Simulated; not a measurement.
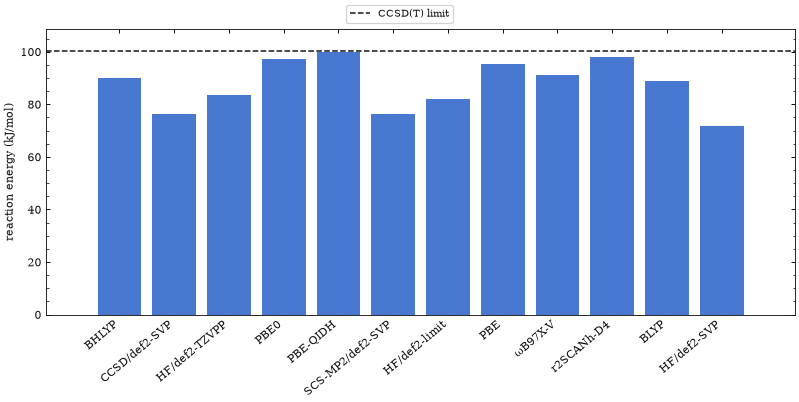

Electronic reaction energy of CH₆GeO₃ ([CH3][Ge]([OH])([OH])[OH]) + SiHOCl₃ (O[Si](Cl)(Cl)Cl) → CH₃Cl₃OSi (CO[Si](Cl)(Cl)Cl) + GeH₄O₃ ([OH][GeH]([OH])[OH]) (SMILES in brackets) at several levels (functionals in def2-TZVPP unless a basis is named), isolated molecules at PBE0-D4 triple-zeta geometries, minima by their frequencies, no zero-point or thermal terms. The line is frozen-core CCSD(T) at the basis limit (MP2 extrapolated from triple and quadruple zeta, plus CCSD(T) less MP2 in a smaller set). PBE-QIDH holds a correlation term that converges slowly with the basis, so part of the distance to the limit is basis error. No dispersion term is added to BHLYP, PBE0, PBE-QIDH, PBE and BLYP. The distance of CCSD/def2-SVP, SCS-MP2/def2-SVP and HF/def2-SVP to the limit includes basis error.

Which level comes closest to the line (CCSD(T) limit), and which misses most?

Answer. Closest PBE-QIDH (100.0 kJ/mol), against 100.5 kJ/mol; farthest HF/def2-SVP (71.9 kJ/mol).

Give the values.

Answer.
```
           level  kJ/mol  less CCSD(T) limit
           BHLYP    90.2               −10.3
   CCSD/def2-SVP    76.5               −24.0
   HF/def2-TZVPP    83.5               −17.0
            PBE0    97.1                −3.4
        PBE-QIDH   100.0                −0.5
SCS-MP2/def2-SVP    76.3               −24.2
   HF/def2-limit    82.2               −18.3
             PBE    95.2                −5.2
         ωB97X-V    91.2                −9.2
      r2SCANh-D4    97.9                −2.6
            BLYP    88.8               −11.7
     HF/def2-SVP    71.9               −28.6
   CCSD(T) limit   100.5                 0.0
```

Note: no scalar relativity up to krypton; outer-core shells are correlated without core-valence functions, which makes the correlated values less sure.
